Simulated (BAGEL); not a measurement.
# CH3ClF2Si (SMILES F[SiH](F)CCl) at HF/def2-SVP (density fitting with qzvpp-jkfit)

What is the vertical singlet–triplet gap of CH3ClF2Si at HF/def2-SVP (density fitting with qzvpp-jkfit)? 

Program for the calculation: BAGEL 1.2.2.

1 further run of the same task is left out (set aside as unsound or not needed).

## Step 1: Starting point

CH3ClF2Si: 8 atoms, total charge 0, spin state singlet. SMILES: `F[SiH](F)CCl`. Geometry: relaxed at GFN2-xTB. This is one conformer, not always the lowest.

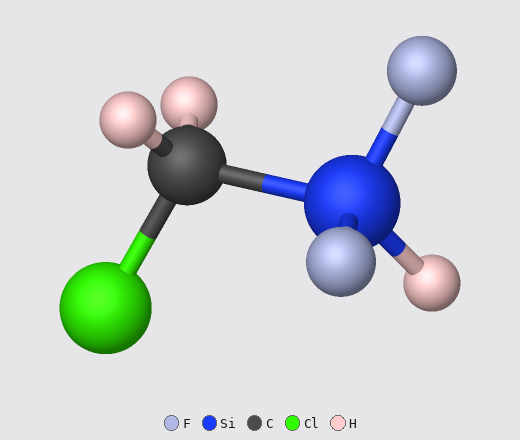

Viewed from a chosen angle; fluorine light blue, silicon blue, carbon dark grey, chlorine green, hydrogen pink.

## Step 2: A single-point energy at HF/def2-SVP (density fitting with qzvpp-jkfit)

Input file job.json:

```json
{ "bagel": [

{
  "title": "molecule",
  "basis": "svp",
  "df_basis": "qzvpp-jkfit",
  "angstrom": true,
  "geometry": [
    { "atom": "F", "xyz": [      -0.112730,      -1.117290,       1.786310 ] },
    { "atom": "Si", "xyz": [       0.486400,      -0.021870,       0.788250 ] },
    { "atom": "F", "xyz": [       1.904910,      -0.641460,       0.410540 ] },
    { "atom": "C", "xyz": [      -0.617930,       0.000530,      -0.755770 ] },
    { "atom": "Cl", "xyz": [      -0.120740,       1.307930,      -1.878760 ] },
    { "atom": "H", "xyz": [       0.676380,       1.221160,       1.487100 ] },
    { "atom": "H", "xyz": [      -1.664230,       0.181480,      -0.518450 ] },
    { "atom": "H", "xyz": [      -0.552060,      -0.930490,      -1.319220 ] }
  ]
},

{ "title": "hf" },

{ "title": "print", "file": "orbitals.molden", "orbitals": true }

]}
```

Command:

```console
BAGEL_NUM_THREADS=1 BAGEL job.json > job.out
```

Output:

```text
* using 1 threads per process

  ===============================================================
  ===============================================================

  *** Geometry ***

  { "atom" : "F", "xyz" : [     -0.213029,     -2.111372,      3.375637 ] },
  { "atom" : "Si", "xyz" : [      0.919163,     -0.041328,      1.489577 ] },
  { "atom" : "F", "xyz" : [      3.599758,     -1.212184,      0.775808 ] },
  { "atom" : "C", "xyz" : [     -1.167718,      0.001002,     -1.428198 ] },
  { "atom" : "Cl", "xyz" : [     -0.228166,      2.471629,     -3.550342 ] },
  { "atom" : "H", "xyz" : [      1.278173,      2.307658,      2.810212 ] },
  { "atom" : "H", "xyz" : [     -3.144939,      0.342947,     -0.979729 ] },
  { "atom" : "H", "xyz" : [     -1.043242,     -1.758371,     -2.492964 ] },

  Number of auxiliary basis functions:      539

  Since a DF basis is specified, we compute 2- and 3-index integrals:
    o Being stored without compression. Storage requirement is 0.037 GB

  Number of basis functions:       93
  Number of electrons      :       58

    * METHOD: MOLECULE                             0.24

  *** RHF ***

  === Nuclear Repulsion ===
   295.1813248161

      * DIIS with orbital gradients will be used.

  === RHF iteration (svp) ===
      0       -986.40379587          0.01746830           0.09
      1       -986.55030799          0.01077509           0.08
      2       -986.62154472          0.00104101           0.08
      3       -986.62256560          0.00023636           0.08
      4       -986.62260649          0.00006085           0.08
      5       -986.62260951          0.00001491           0.08
      6       -986.62260977          0.00000441           0.08
      7       -986.62260980          0.00000111           0.08
      8       -986.62260980          0.00000041           0.08
      9       -986.62260980          0.00000019           0.08
     10       -986.62260980          0.00000006           0.08
     11       -986.62260980          0.00000002           0.08
     12       -986.62260980          0.00000001           0.08
    * SCF iteration converged.

    * Permanent dipole moment:
           (    0.654222,    -0.211941,    -0.077441) a.u.

    * METHOD: HF                                   1.28

    * METHOD: PRINT                                0.02

  ===============================================================
```

Wall time 1.7 s (1 thread of Arm Neoverse V2, shared host); peak memory 0.15 GiB.

## Step 3: The triplet, same level

Input file input.json:

```json
{ "bagel": [

{
  "title": "molecule",
  "basis": "svp",
  "df_basis": "qzvpp-jkfit",
  "angstrom": "true",
  "geometry": [
    { "atom": "F", "xyz": [      -0.112730,      -1.117290,       1.786310 ] },
    { "atom": "Si", "xyz": [       0.486400,      -0.021870,       0.788250 ] },
    { "atom": "F", "xyz": [       1.904910,      -0.641460,       0.410540 ] },
    { "atom": "C", "xyz": [      -0.617930,       0.000530,      -0.755770 ] },
    { "atom": "Cl", "xyz": [      -0.120740,       1.307930,      -1.878760 ] },
    { "atom": "H", "xyz": [       0.676380,       1.221160,       1.487100 ] },
    { "atom": "H", "xyz": [      -1.664230,       0.181480,      -0.518450 ] },
    { "atom": "H", "xyz": [      -0.552060,      -0.930490,      -1.319220 ] }
  ]
},

{
  "title": "uhf",
  "nopen": 2
},

{
  "title": "print",
  "file": "orbitals.molden",
  "orbitals": "true"
}

]}
```

Command:

```console
BAGEL_NUM_THREADS=1 BAGEL input.json > input.out
```

Output:

```text
* using 1 threads per process

  ===============================================================
  ===============================================================

  *** Geometry ***

  { "atom" : "F", "xyz" : [     -0.213029,     -2.111372,      3.375637 ] },
  { "atom" : "Si", "xyz" : [      0.919163,     -0.041328,      1.489577 ] },
  { "atom" : "F", "xyz" : [      3.599758,     -1.212184,      0.775808 ] },
  { "atom" : "C", "xyz" : [     -1.167718,      0.001002,     -1.428198 ] },
  { "atom" : "Cl", "xyz" : [     -0.228166,      2.471629,     -3.550342 ] },
  { "atom" : "H", "xyz" : [      1.278173,      2.307658,      2.810212 ] },
  { "atom" : "H", "xyz" : [     -3.144939,      0.342947,     -0.979729 ] },
  { "atom" : "H", "xyz" : [     -1.043242,     -1.758371,     -2.492964 ] },

  Number of auxiliary basis functions:      539

  Since a DF basis is specified, we compute 2- and 3-index integrals:
    o Being stored without compression. Storage requirement is 0.037 GB

  Number of basis functions:       93
  Number of electrons      :       58

    * METHOD: MOLECULE                             0.24

  *** Open-shell HF ***

  === Nuclear Repulsion ===
   295.1813248161

      * DIIS with orbital gradients will be used.

  === UHF iteration (svp) ===
      0       -986.09989652          0.03548986           0.17
      1       -986.27326640          0.02263459           0.17
      2       -986.33302586          0.01361759           0.17
      3       -986.36661138          0.00185576           0.17
      4       -986.37200083          0.00135748           0.17
      5       -986.37639983          0.00100929           0.17
      6       -986.37945239          0.00041461           0.17
      7       -986.37952514          0.00025401           0.17
      8       -986.37963357          0.00013827           0.17
      9       -986.37968192          0.00010279           0.17
     10       -986.37972211          0.00005779           0.17
     11       -986.37973555          0.00003263           0.17
     12       -986.37973973          0.00002086           0.17
     13       -986.37974160          0.00001541           0.17
     14       -986.37974271          0.00001390           0.17
     15       -986.37974339          0.00001338           0.17
     16       -986.37974423          0.00001305           0.17
     17       -986.37974583          0.00001253           0.17
     18       -986.37974893          0.00001165           0.17
     19       -986.37975279          0.00001031           0.17
     20       -986.37975833          0.00000834           0.17
     21       -986.37976091          0.00000656           0.17
     22       -986.37976270          0.00000477           0.17
     23       -986.37976317          0.00000326           0.17
     24       -986.37976340          0.00000223           0.17
     25       -986.37976347          0.00000113           0.17
     26       -986.37976349          0.00000069           0.17
     27       -986.37976350          0.00000054           0.17
     28       -986.37976350          0.00000045           0.17
     29       -986.37976350          0.00000041           0.17
     30       -986.37976351          0.00000038           0.17
     31       -986.37976351          0.00000034           0.17
     32       -986.37976351          0.00000030           0.17
     33       -986.37976352          0.00000026           0.17
     34       -986.37976352          0.00000020           0.17
     35       -986.37976352          0.00000014           0.17
     36       -986.37976352          0.00000009           0.17
     37       -986.37976352          0.00000007           0.17
     38       -986.37976352          0.00000005           0.17
     39       -986.37976352          0.00000003           0.17
     40       -986.37976352          0.00000003           0.17
     41       -986.37976352          0.00000003           0.17
     42       -986.37976352          0.00000002           0.17
     43       -986.37976352          0.00000002           0.17
     44       -986.37976352          0.00000002           0.17
     45       -986.37976352          0.00000002           0.17
     46       -986.37976352          0.00000002           0.17
     47       -986.37976352          0.00000001           0.17
     48       -986.37976352          0.00000001           0.17
     49       -986.37976352          0.00000001           0.17
    * SCF iteration converged.

    * S^2 (UHF) is 2.0160

    * Permanent dipole moment:
           (    0.429875,    -0.938861,     0.639635) a.u.

    * METHOD: UHF                                  8.65

    * METHOD: PRINT                                0.02

  ===============================================================
```

Wall time 9.3 s (1 thread of Arm Neoverse V2, shared host); peak memory 0.15 GiB.

## Step 4: Outcome

Level: HF/def2-SVP (density fitting with qzvpp-jkfit).

| quantity | value |
| --- | --- |
| singlet: total energy | -986.62261 Eh |
| singlet: dipole moment | 1.76 D |
| singlet: HOMO energy | -11.85 eV |
| singlet: LUMO energy | 4.02 eV |
| singlet: HOMO–LUMO gap | 15.87 eV |
| triplet: total energy | -986.37976 Eh |
| triplet: dipole moment | 3.09 D |
| triplet: ⟨S²⟩ | 2.016 |
| vertical energy of the triplet above the singlet | 6.608 eV |

At this shape the triplet lies 6.61 eV (638 kJ/mol) above the singlet.
